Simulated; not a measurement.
# Single-point calculation of Al$_{2}$O$_{3}$

System: Al$_{2}$O$_{3}$ (R-3c, 10 atoms in the cell).
Method: DFT PBEsol, scalar-relativistic, plane waves, PAW, no spin polarisation.

The structure was built on a prototype by a generator; it need not be a known phase. Figures and captions count atoms from 1; the log counts them from 0 in places.

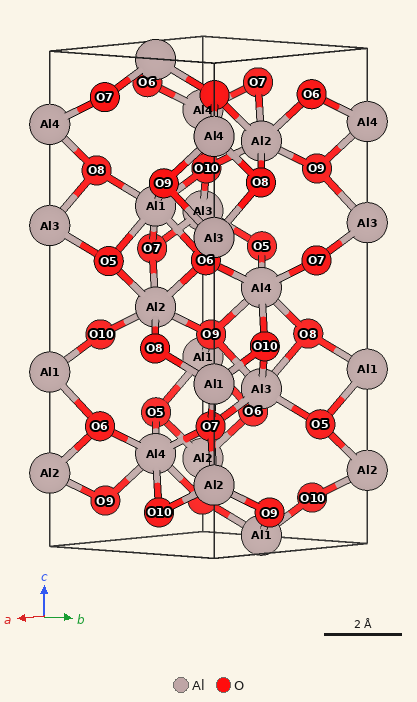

*The structure (ball-and-stick view of the cell 3 times as large as that of the calculation, set on its symmetry axes, seen at an oblique angle; atoms are numbered from 1 in the order of the input).*

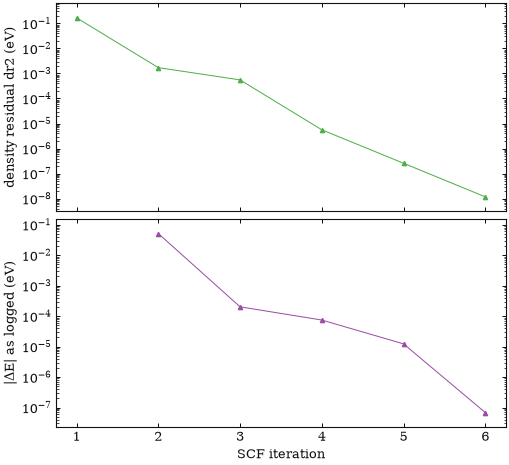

*Convergence of the self-consistent field: density residual dr2 and size of the energy change against the SCF iteration.*

The residual falls at every step.

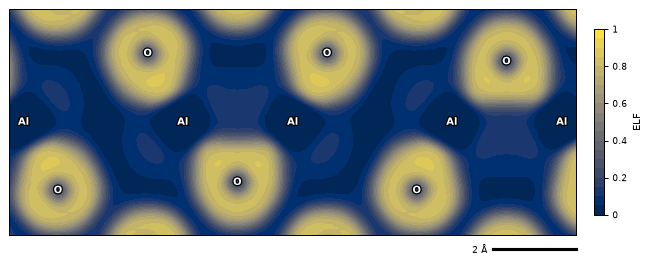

*ELF on the (11̄0) plane of the conventional cell.*

The plane passes through Al and O nuclei. Al–O (1.86 Å): the ELF is about 0.80 at the midpoint. Al–O (1.97 Å): the ELF is about 0.75 at the midpoint. Core electrons are frozen (PAW), so the fields are smoothed inside the atomic spheres.

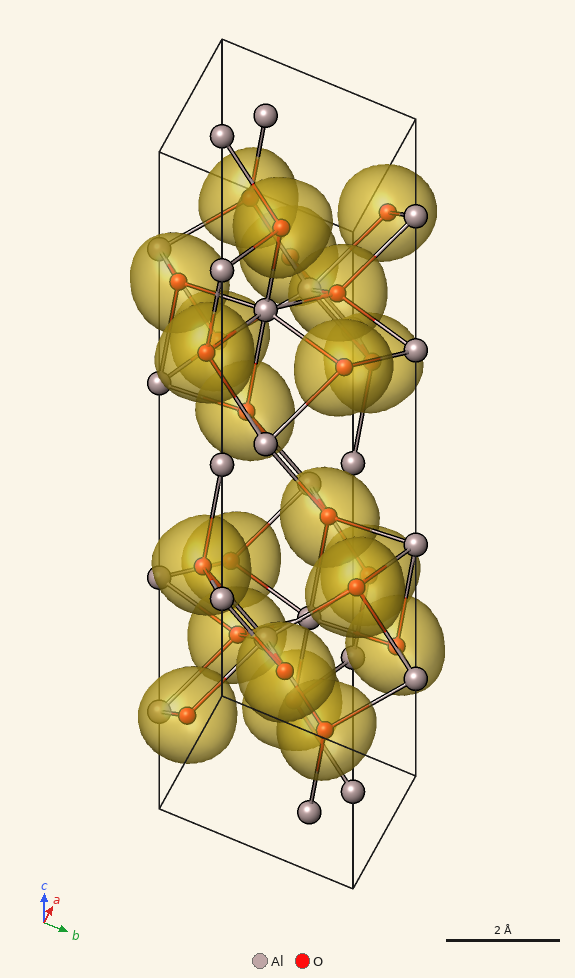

*Isosurface of the valence pseudo-density at 0.6 e/Å³ (yellow), seen at an oblique angle. Sticks mark near contacts. The outline is the cell set on symmetry axes.*

At this value the density breaks into separate islands; it holds about 70 % of the electrons treated as valence. It is pinched off along the Al–O (1.86 Å) and Al–O (1.97 Å) contacts. On the grid the lowest density along these lines, outside the cores, is 0.51 e/Å³ (Al–O, 1.86 Å) and 0.41 e/Å³ (Al–O, 1.97 Å).

The input that produced these results follows, with the program's output.

### Input file
```yaml
crystal:
  lattice:
    - [2.3868884056, 1.3780706618, 4.3381689988]
    - [-2.3868884056, 1.3780706618, 4.3381689988]
    - [0.0, -2.7561413286, 4.3381689972]
  atoms:
    - { symbol: Al, position: [0.3520829983, 0.3520829983, 0.3520829983] }
    - { symbol: Al, position: [0.1479170017, 0.1479170017, 0.1479170017] }
    - { symbol: Al, position: [0.6479170017, 0.6479170017, 0.6479170017] }
    - { symbol: Al, position: [0.8520829983, 0.8520829983, 0.8520829983] }
    - { symbol: O, position: [0.5558520583, 0.9441479417, 0.25] }
    - { symbol: O, position: [0.25, 0.5558520583, 0.9441479417] }
    - { symbol: O, position: [0.9441479417, 0.25, 0.5558520583] }
    - { symbol: O, position: [0.4441479417, 0.0558520583, 0.75] }
    - { symbol: O, position: [0.75, 0.4441479417, 0.0558520583] }
    - { symbol: O, position: [0.0558520583, 0.75, 0.4441479417] }
basis:
  ecutwfc: 420
kpoints:
  mp_grid: { grid: [6, 6, 6] }
  band_path:
    path:
      - [0.0, 0.0, 0.0]
      - [0.5, 0.5, 0.5]
      - [0.766060645, 0.233939355, 0.5]
      - [0.5, -0.233939355, 0.233939355]
      - [0.5, 0.0, 0.0]
      - [0.3669696775, -0.3669696775, 0.0]
      - [0.6330303225, 0.0, 0.3669696775]
      - [0.5, 0.0, 0.5]
    npoints: 1
hamiltonian:
  xc: pbesol
scf:
  occupations: { method: gaussian, width: 0.02 }
  n_extra_bands: 8
output:
  forces: true
  stress: true
  eigenvalues: true
  write_density: true
  write_potential: true
  elf: true
  volumetric_format: npy
```

Run as:
```bash
dft run input.yaml --threads 2 --pin off --max-ram 5120MiB --backend cpu --events-out ev --progress --plain --runs-dir out
```

### Log
```
scf.n_extra_bands = 8 over 24 filled bands (N_el = 48.0): the run solves 32 bands
Engine: dft, x86_64-unknown-linux-gnu
Pseudopotentials: kind: paw
Pseudopotential: Al, paw, valence charge 3, recommended cutoff 420 eV (normal), Al.paw
Pseudopotential: O, paw, valence charge 6, recommended cutoff 420 eV (normal), O.paw
Functional definition: PBEsol
  exchange = pbesol_x
  correlation = pbesol_c
Crystal: 10 atoms, lattice volume = 85.617 Å³
Basis set: ecut = 420 eV, 1653 PW (Γ), exchange–correlation on 72×72×72 points (8 copies of the dense FFT grid, shifted against one another)
Bands: 32, of which v1, the nominal top of the filled ones, is band 24 counted from 1 (23 counted from 0)
Symmetry: 12 space group operations
Space group: R-3c (ITA 167), of the structure as read, at distance tolerance 4.4e-5 Å
k-points: 32 of 216
Non-local potential: Al, projectors of the file, l = 0: 2, l = 1: 2, l = 2: 1
Non-local potential: O, projectors of the file, l = 0: 2, l = 1: 2, l = 2: 1
PAW form: soft (Blöchl's): semilocal exchange-correlation on the pseudo side does not see the compensation charge
PAW frozen core: Al, regenerated for the run's functional, and the local potential with it (the file was generated under x = pbe(κ = 0.804, μ = 0.2195149727645171), c = pbe(β = 0.06672455060314922))
PAW frozen core: O, regenerated for the run's functional, and the local potential with it (the file was generated under x = pbe(κ = 0.804, μ = 0.2195149727645171), c = pbe(β = 0.06672455060314922))
PAW one-centre angular grid: Al, 110 points (default); XC on 64 Gauss nodes
PAW one-centre angular grid: O, 110 points (default); XC on 64 Gauss nodes
Initial density: superposition of atomic densities (neutral atoms: chi_scale 0, normalization atom), corrected by the library's trained network
Initial wavefunctions: pseudopotential atomic-orbital guess
Functional: x = pbesol(κ = 0.804, μ = 0.12345679012345678), c = pbesol(β = 0.046)
SCF iter   1: F=—  HF=-5478.899163 eV  |F-HF|=—  |Δ(HF+E_count)|=         —  Δρ=1.61e-2  dr2=1.67e-1  ethr=1.77e-3  ⟨swp⟩=7.9  Hψ=5419  notcnv=0  defer=1
preconditioner: auto → Resta (q_TF=auto, 2.477 Å⁻¹)  ε∞=3.7  [insulator: Δε(μ)=5.916 eV  Ē_g=16.791 eV  σ=0.020 eV  W_gap=1.00  n_scr=20 (ndim 8)  ℏωp=27.8 eV  f_vac=0.000  D(μ)=0.00/eV (n_scr^D=0)  ε∞_Penn≈3.7]
SCF iter   2: F=—  HF=-5478.847858 eV  |F-HF|=—  |Δ(HF+E_count)|=   5.13e-2  Δρ=2.05e-3  dr2=1.71e-3  ethr=3.49e-4  ⟨swp⟩=2.4  Hψ=2031  notcnv=0  defer=74
SCF iter   3: F=—  HF=-5478.848060 eV  |F-HF|=—  |Δ(HF+E_count)|=   2.02e-4  Δρ=1.12e-3  dr2=5.53e-4  ethr=3.57e-6  ⟨swp⟩=2.1  Hψ=1300  notcnv=0  defer=74
SCF iter   4: F=—  HF=-5478.848134 eV  |F-HF|=—  |Δ(HF+E_count)|=   7.43e-5  Δρ=8.51e-5  dr2=5.63e-6  ethr=1.15e-6  ⟨swp⟩=2.0  Hψ=1559  notcnv=0  defer=74
SCF iter   5: F=—  HF=-5478.848146 eV  |F-HF|=—  |Δ(HF+E_count)|=   1.23e-5  Δρ=1.95e-5  dr2=2.59e-7  ethr=1.17e-8  ⟨swp⟩=2.5  Hψ=1741  notcnv=0  defer=74
SCF iter   6: F=-5478.848146 eV  HF=-5478.848146 eV  |F-HF|=4.36e-9  |Δ(HF+E_count)|=   6.85e-8  Δρ=3.25e-6  dr2=1.18e-8  ethr=2.08e-10  ⟨swp⟩=14.2  Hψ=6954  notcnv=0
SCF 1 converged in 6 iterations: F = -5478.848146 eV  dr2 = 1.18e-8
  greatest PAW one-centre occupation: 0.857 electrons in one spin orbital (limit 2), on the O atom at site 8 (counted from 0), in its partial waves of l = 0
NSCF: frozen V_eff on 8 k-points
SCF converged after 6 iterations
Free energy (F): -5478.848146 eV
Harris-Foulkes:  -5478.848146 eV  (|F-HF|=4.36e-9)
Internal energy: -5478.848146 eV  (E = F + TS)
E sigma→0 (E₀):  -5478.848146 eV
Fermi energy:    10.556256 eV
--- Per-component energies (eV) ---
  E_band       = 58.034344
  E_kinetic    = 1178.160085
  E_local      = -1978.736477  (includes V_loc(G=0)·N_el)
  E_nonlocal   = 326.503929
  E_hartree    = 728.889017
  E_xc         = -605.829626
  E_vxc        = -692.600243  (∫ρ·V_xc dr)
  E_paw        = -2736.810626  (= ΣΔE_a)
  E_vpaw       = -233.085169  (= ΣTr[D̂ρ^β])
  E_aug_tail   = 0.015146  (compensation charges beyond the density's cutoff)
  E_ewald      = -2391.327878
  E_core_change = 0.288284  (= ΣΔE_core)
  E_smearing   = -0.000000  (= −TS)
  E_closure    = 0.000000  (closes the sum)
  Σ components = -5478.848146   (vs F -5478.848146, Δ=0.00e0)
--- Forces (eV/Å), atoms counted from 1 ---
  atom   1  Al    -0.00000000     0.00000000    -0.00069748
  atom   2  Al    -0.00000000    -0.00000000     0.00069748
  atom   3  Al     0.00000000    -0.00000000     0.00069748
  atom   4  Al     0.00000000     0.00000000    -0.00069748
  atom   5  O      0.00078176     0.00000000    -0.00000000
  atom   6  O     -0.00039088     0.00067703     0.00000000
  atom   7  O     -0.00039088    -0.00067703    -0.00000000
  atom   8  O     -0.00078176     0.00000000    -0.00000000
  atom   9  O      0.00039088    -0.00067703    -0.00000000
  atom  10  O      0.00039088     0.00067703     0.00000000
  max |Σ_I F_I| component: 1.20e-17 eV/Å
--- Stress (GPa, compression-positive) ---
        0.008479       0.000000      -0.000000
        0.000000       0.008479       0.000000
        0.000000       0.000000       0.005305
  P = ⅓ Tr σ = 0.0074 GPa (0.074 kbar)
--- Band table (eV; the first three rows and the last of 32) ---
  k-point 0: bands = ["-11.5901", "-9.2426", "-8.9635", "-8.9635", "-8.6442", "-8.6442", "0.6229", "1.6082", "1.9795", "1.9795", "3.0943", "3.1848", "3.1848", "4.2189", "4.6033", "6.1350", "6.1350", "6.2544", "6.2544", "7.0440", "7.0440", "7.5034", "7.5034", "7.5410", "13.5715", "16.4574", "18.1410", "18.8905", "18.8905", "18.9920", "19.6955", "19.6955"]
  k-point 1: bands = ["-11.4465", "-9.3205", "-9.0433", "-8.9913", "-8.7127", "-8.6544", "0.7749", "1.3699", "1.7983", "2.5377", "2.5923", "3.1312", "4.0698", "4.7674", "4.8810", "5.6459", "6.0090", "6.1670", "6.3257", "6.6653", "6.8517", "7.1950", "7.4640", "7.4930", "14.2066", "16.9657", "17.7021", "18.5146", "18.6141", "18.8347", "19.8841", "19.9409"]
  k-point 2: bands = ["-11.0380", "-9.7856", "-9.0191", "-8.9892", "-8.8573", "-8.7191", "0.9542", "1.4000", "1.6603", "2.4423", "3.2098", "3.7006", "4.5063", "5.1096", "5.2422", "5.3703", "5.7007", "5.8049", "6.0978", "6.1930", "6.6926", "6.9951", "7.3155", "7.3587", "15.5191", "17.1784", "17.4853", "17.8720", "18.2392", "18.8283", "19.6410", "19.6924"]
  k-point 31: bands = ["-10.5882", "-10.5882", "-8.8240", "-8.8240", "-8.8240", "-8.8240", "1.9228", "1.9228", "3.0843", "3.0843", "3.0843", "3.0843", "3.4593", "3.4593", "5.2847", "5.2847", "5.5358", "5.5358", "5.5358", "5.5358", "7.1668", "7.1668", "7.1668", "7.1668", "16.0158", "16.0158", "18.4560", "18.4560", "19.8445", "19.8445", "20.0548", "20.0548"]
```

### Summary

```json
{"quantity": "outcome", "value": "converged"}
{"quantity": "space group (tolerance 0.01 Å)", "value": "R-3c (167)"}
{"quantity": "electrons treated", "value": "48"}
{"quantity": "free energy", "value": "−5478.8481 eV"}
{"quantity": "Fermi energy", "value": "10.556 eV"}
{"quantity": "gap on the k-point mesh", "value": "6.03 eV"}
{"quantity": "gap on the band path", "value": "6.03 eV"}
{"quantity": "pressure", "value": "0.01 GPa"}
{"quantity": "largest force (length of the vector)", "value": "0.001 eV/Å"}
{"quantity": "hardware", "value": "2 threads of Intel Xeon @ 2.10GHz (Emerald Rapids), 189 GiB of memory available, shared host"}
{"quantity": "wall time", "value": "7.8 s (CPU time 13 s)"}
{"quantity": "peak memory", "value": "0.4 GiB"}
```
